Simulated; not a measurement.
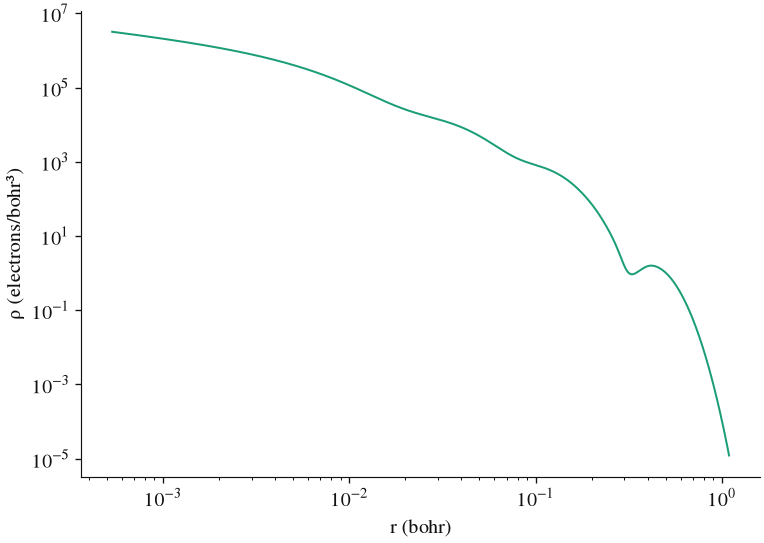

Pu⁷¹⁺ (Z = 94, 23 electrons); electrons: [Ar] 3d4 5p1 (3d3/2: 4, 5p1/2: 1). Level of theory: Dirac Kohn-Sham, LDA (Slater exchange, Perdew-Wang correlation), spin-unpolarised, spherical densities, point nucleus. Computed with the in-house radial solver.

The plot shows the electron density ρ(r) on a logarithmic scale.

Question: Describe it and give its main numbers.

Answer: The density falls from 3.2×10⁶ electrons/bohr³ at the inner end (r = 0.00053 bohr) to 0.001 at r = 0.900 bohr, a common measure of the size of an atom or ion. The highest occupied orbital, 5p1/2 (⟨r⟩ = 0.427 bohr, −3308 eV), is also the most diffuse and sets the fall-off far out: over the last part drawn ln ρ falls by 23 per bohr, against 2√(−2ε) = 31 for the pure exponential. The steps in the slope mark the shells; the radial density has its minima at 0.018, 0.084 and 0.32 bohr.

The run behind this took 0.06 s on one thread (processor not recorded).
